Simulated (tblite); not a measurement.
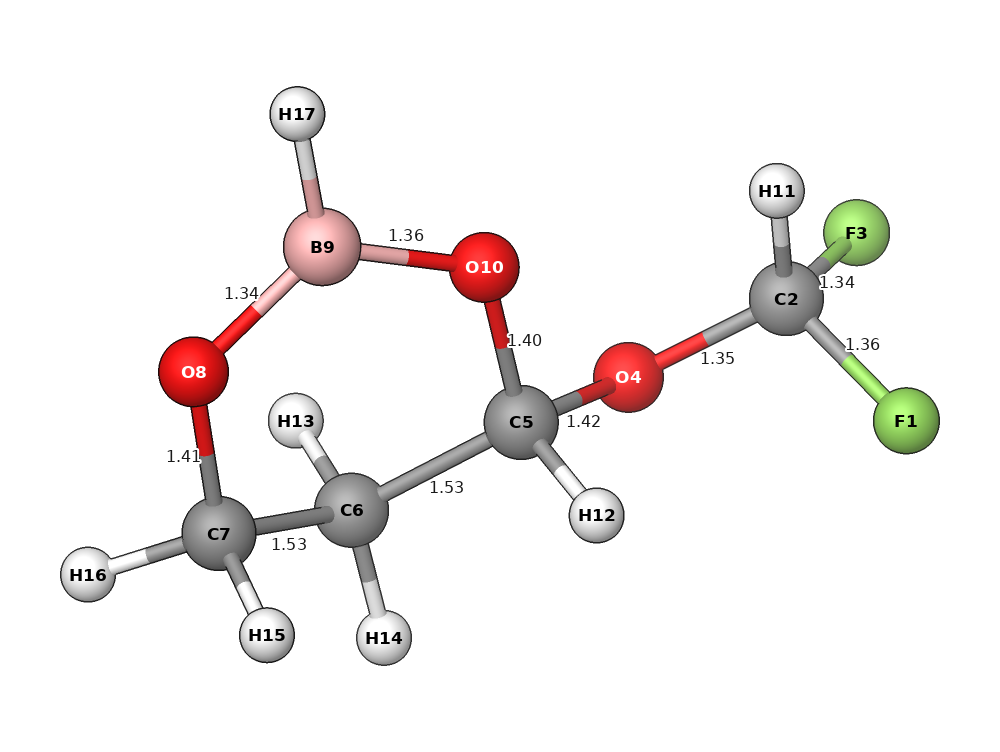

The numbers beside the sticks are distances in Å. Sticks don't show bond order. Computed geometry: GFN2-xTB optimisation. A GFN2-xTB frequency run at this geometry shows a minimum.

### Which of the marked bonds are single, double, triple or aromatic?

F1–C2 single; C2–F3 single; C2–O4 single; O4–C5 single; C5–C6 single; C5–O10 single; C6–C7 single; C7–O8 single; O8–B9 single; B9–O10 single.

### Write the SMILES.

FC(F)O[C@@H]1CCOBO1

The GFN2-xTB harmonic vibrations run behind this (17 atoms in its input) took 0.95 s on one thread of Arm Neoverse N1, with a peak memory of 0.18 GiB. The host was shared, so the time is rough.
